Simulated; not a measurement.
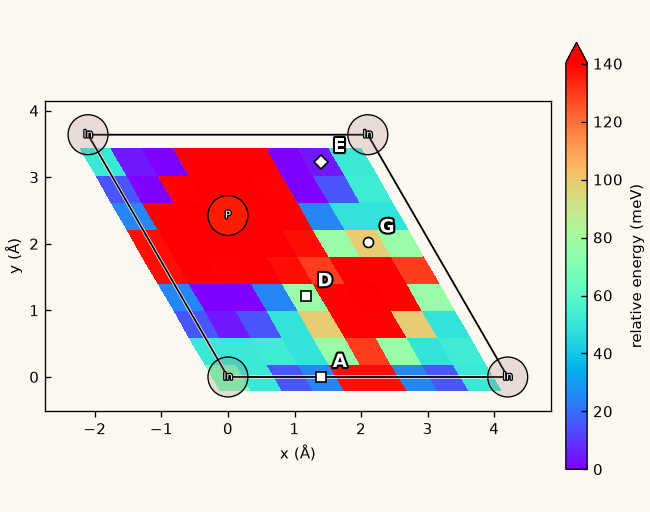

Cl on a two-dimensional sheet of InP of the honeycomb type (2 atoms of substrate and one adsorbate in a 1 × 1 cell). Cl is moved over the surface cell; relaxed at each place: the height of the adsorbate's atoms; substrate rigid; the origin of the map has the adsorbate above In1. Places are given modulo a cell vector. The map is drawn in real space over the plane of the surface. Grid: 9 × 9 points; 19 points were computed and 62 follow by symmetry. All energies are given in meV relative to the lowest grid point. Energies and slopes of some neighbouring points disagree (a jump in structure or state, or too coarse a mesh). The magnetic moment jumps between some neighbouring points. With one adsorbate in each 1 × 1 cell, its nearest image is 4.2 Å away, so neighbouring adsorbates interact. The calculation used DFT PBE+D3(BJ), scalar-relativistic, plane waves, PAW. Settings: cutoff 420 eV, k-mesh 9×9×1, gaussian smearing 0.05 eV, spin-polarised.

The picture shows one coloured cell a grid point, labelled circles for the atoms of the top layer, the outline of one cell of the plane, one colour for all values above the top of the scale, lettered points.

Rank the lettered points by energy, lowest first.

Answer. E (4.8 meV), A (25 meV), D (77 meV), G (99 meV).

PAW datasets: the set soft_1.

Timing: a run of the calculation behind this (3 atoms in its input) took 22 min of wall time on one thread of Intel Xeon 6975P-C (Granite Rapids). Command: `dft run input.yaml --threads 1 --pin off --max-ram 3072MiB --backend cpu --events-out ev --progress --plain --runs-dir out`. The host was shared, and the program was a development build.
